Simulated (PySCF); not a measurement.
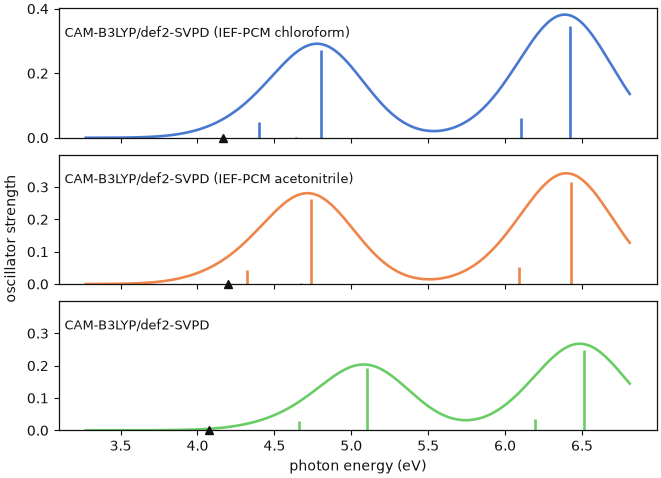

Vertical TDDFT spectra of C₇H₇NO₂ (3-nitrotoluene), SMILES Cc1cccc([N+](=O)[O-])c1 at one geometry and several levels (PySCF 2.14.0, at a PBE0-D3(BJ)/def2-SVP geometry (no frequency check)); sticks with Gaussians of 1/e half-width 0.40 eV, the triangle marks S1, which has the same leading orbital pair at all these levels. Only the lowest states were computed, so the high end is incomplete.

Order the levels by their S1 energy.

From lowest to highest: CAM-B3LYP/def2-SVPD 4.07 eV, CAM-B3LYP/def2-SVPD (IEF-PCM chloroform) 4.16 eV, CAM-B3LYP/def2-SVPD (IEF-PCM acetonitrile) 4.20 eV; a spread of 0.12 eV.

Limits of at least one run: core orbitals are frozen in the response; one conformer of a flexible molecule.

Timing: 3 timed runs behind this (TDDFT CAM-B3LYP/def2-SVPD; inputs of 17 atoms) took 60 to 73 s of wall time each, on one thread of Intel Xeon Platinum 8488C. The hosts were shared with other jobs.
